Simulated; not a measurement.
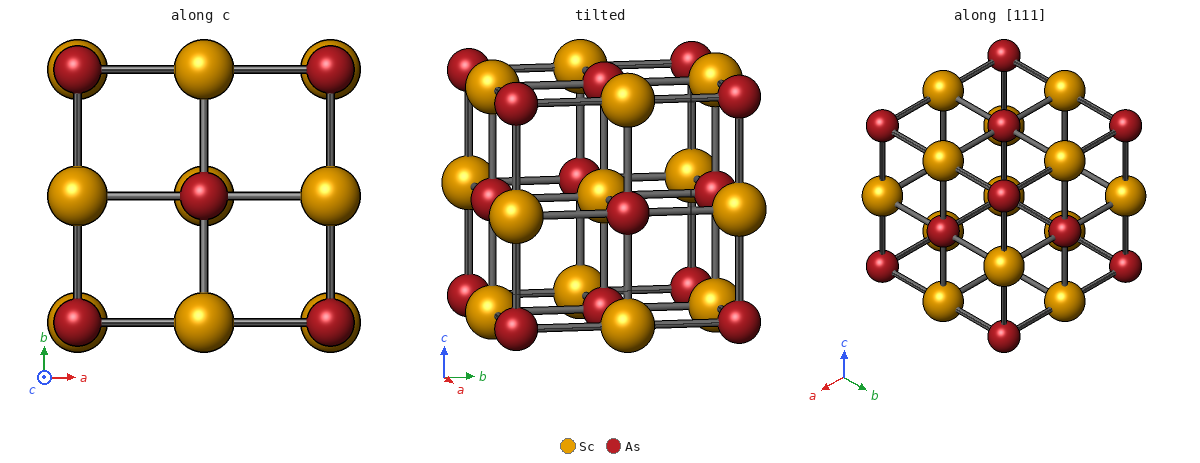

We look at a ball-and-stick model of the crystal along the c axis, slightly off an axis and along [111]. The wireframe shows the conventional unit cell.

Bonds shown: As–Sc up to 3.46 Å (cut-off distances).

Q: What composition does the cell have?

A: ScAs. The cell holds 4 Sc, 4 As, counting shared atoms by their share.

Q: What lattice type does the structure have?

A: Face-centred cubic.

Q: Which textbook structure type do you recognise?

A: Rock salt (NaCl type).

Q: What are the neighbours of Sc?

A: Six As in an octahedral arrangement.

Q: In how many dimensions do the bonds extend?

A: The bonds build a three-dimensional framework.

The structure comes from a structure type known for this compound. Earlier steps of the study may have refined or changed the cell and positions. The program was used for an electronic-structure calculation on it.

Timing: the PBEsol single point behind this (2 atoms in its input) took 29 s of wall time on 4 threads of Intel Xeon at 2.7 GHz, with a peak memory of 0.99 GiB. The host was shared with other jobs. The program was a development build.
